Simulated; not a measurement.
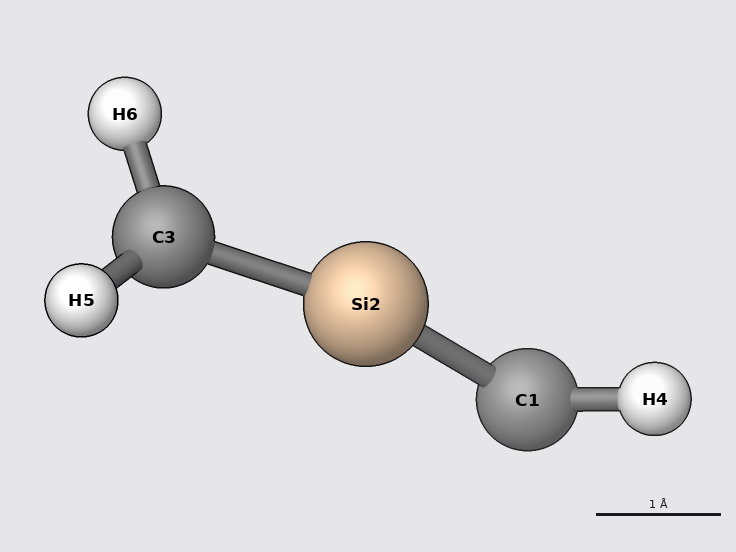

Orthographic view with a scale bar. State: charge −1, singlet. The geometry was computed by an optimisation with PBE0-D4/def2-TZVPD. No frequency run is at hand to confirm it as a minimum.

Give an XYZ file in the frame of the picture: x to the right, y up, z towards the viewer, origin at the mean of the atomic positions.

```xyz
6
C2H3Si
C    1.68  -0.87  -0.71
Si   0.37  -0.09  -0.01
C   -1.26   0.45   0.23
H    2.70  -0.86  -0.34
H   -1.92  -0.07   0.92
H   -1.57   1.44  -0.08
```

Run time: the PBE-D4/def2-TZVPPD run behind this (6 atoms in its input) took 1.6 s (wall time) on 2 threads of Arm Neoverse V1. The host was shared, so the time is rough. The program was a development build.
